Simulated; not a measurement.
# Bands of 2H-MoTe₂ 5 layers, 2H (AA') along high-symmetry lines in an electric field

2H-MoTe₂ 5 layers, 2H (AA'), with a = 3.498 Å in the plane. A PBE calculation by the program (a plane-wave cutoff of 420 eV and 18 × 18 × 1 k-points). The field stands at right angles to the layer. Each panel has its zero at its own valence-band top.

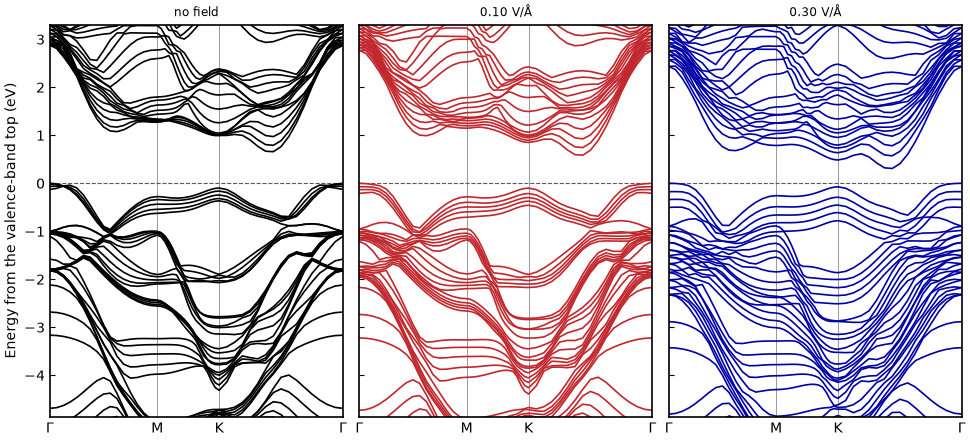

| field | gap on the path (eV) | smallest vertical gap (eV) | valence top | conduction bottom |
| --- | --- | --- | --- | --- |
| no field | 0.66 | 1.10 | Γ | between K and Γ (about 44 % of the way from K) |
| 0.10 V/Å | 0.59 | 0.95 | Γ | between K and Γ (about 44 % of the way from K) |
| 0.30 V/Å | 0.31 | 0.56 | Γ | between K and Γ (about 44 % of the way from K) |

The gap on this path is largest with no field, 0.66 eV, and smallest with 0.30 V/Å, 0.31 eV. Spin–orbit coupling is left out.

What the underlying runs cost (PBE-D3(BJ), Te2Mo, 15 atoms, k-mesh 18×18×1, cutoff 420 eV), all on 4 threads of Arm Neoverse V1, shared host:

| run | runs | wall time |
| --- | --- | --- |
| SCF, bands and DOS | 1 | 4.6 min |
| SCF and bands | 2 | 4.9 to 6 min each |
